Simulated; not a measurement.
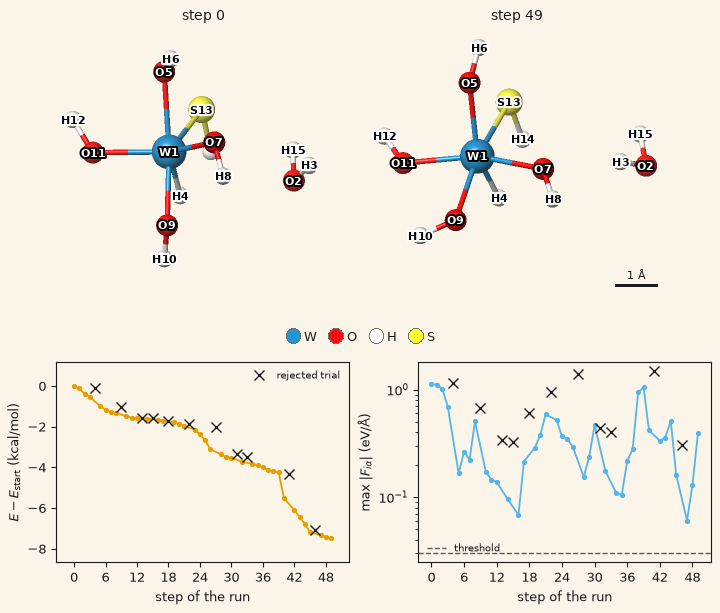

First and last geometry of a relaxation of WH₈SO₅, with the history of the run. A ball-and-stick model, seen from a free direction.

The run was meant to prepare an end point of a later path (reaction) calculation, from a guessed geometry; whether the relaxed structure still is that end point isn't judged here.

The calculation used RHF/def2-SVP.

The input:
```yaml
crystal:
  periodic: [false, false, false]
  atoms:
    - { symbol: W, position_ang: [0.162899, 0.249739, -0.221282] }
    - { symbol: O, position_ang: [0.10006, 0.009054, 2.908919] }
    - { symbol: H, position_ang: [-0.804804, 0.245356, 3.061338] }
    - { symbol: H, position_ang: [1.488645, -0.50019, 0.429441] }
    - { symbol: O, position_ang: [-0.347026, 2.086415, -0.667643] }
    - { symbol: H, position_ang: [-1.281576, 2.227917, -0.729581] }
    - { symbol: O, position_ang: [-1.590497, 0.28411, 0.525458] }
    - { symbol: H, position_ang: [-1.908813, -0.577046, 0.772023] }
    - { symbol: O, position_ang: [-0.23759, -1.64411, -0.13656] }
    - { symbol: H, position_ang: [0.387319, -2.336215, 0.009746] }
    - { symbol: O, position_ang: [0.608049, 0.034654, -2.003531] }
    - { symbol: H, position_ang: [0.714768, 0.791292, -2.56842] }
    - { symbol: S, position_ang: [1.784279, 1.752184, 0.764104] }
    - { symbol: H, position_ang: [2.722121, 0.958304, 1.291521] }
    - { symbol: H, position_ang: [0.575566, 0.854837, 2.889468] }
basis:
  gaussian: { orbitals: def2-SVP }
hamiltonian:
  xc: hf
relax:
  f_tol: 0.03
  max_steps: 50
```

Command:
```bash
dft run input.yaml --threads 4 --pin off --max-ram 5120MiB --backend cpu --events-out ev --progress --plain --runs-dir out
```

Question: Did the run converge, and what did it change?

Answer: The relaxation stopped without meeting its thresholds, so the last structure isn't shown to be converged. It used up its limit of 50 steps. H10 moves most after the best rigid fit: 1.70 Å. By element the largest moves are H 1.70 Å, O 1.05 Å, S 0.41 Å, W 0.27 Å. Some distances before and after: W1–O2 3.140 → 4.204 Å, W1–O5 1.958 → 1.886 Å, W1–O11 1.850 → 1.893 Å, W1–O7 1.906 → 1.869 Å. Among the angles between lasting bonds that change: H4–W1–O7 126.2° → 89.6°, O7–W1–O11 126.9° → 160.6°, O5–W1–O9 150.8° → 124.6°. Over 38 accepted moves (49 points after the start) the energy falls by 7.47 kcal/mol. Largest force component: 1.1 eV/Å at the start, 0.4 eV/Å at the end. The line search rejected the trial steps at points 4, 9, 13, 15, 18, 22, 27, 31 and more of the run, counted from 0. Cost: 4.7 min on 4 threads of Intel(R) Xeon(R) Platinum 8259CL CPU @ 2.50GHz (Skylake/Cascade Lake) (shared host), peak memory 0.51 GiB.

Limits of the set-up: the start holds two separate molecules, 2.6 Å apart at their closest, whose relative position is a soft coordinate and is computed without a dispersion correction; Hartree-Fock leaves out electron correlation.
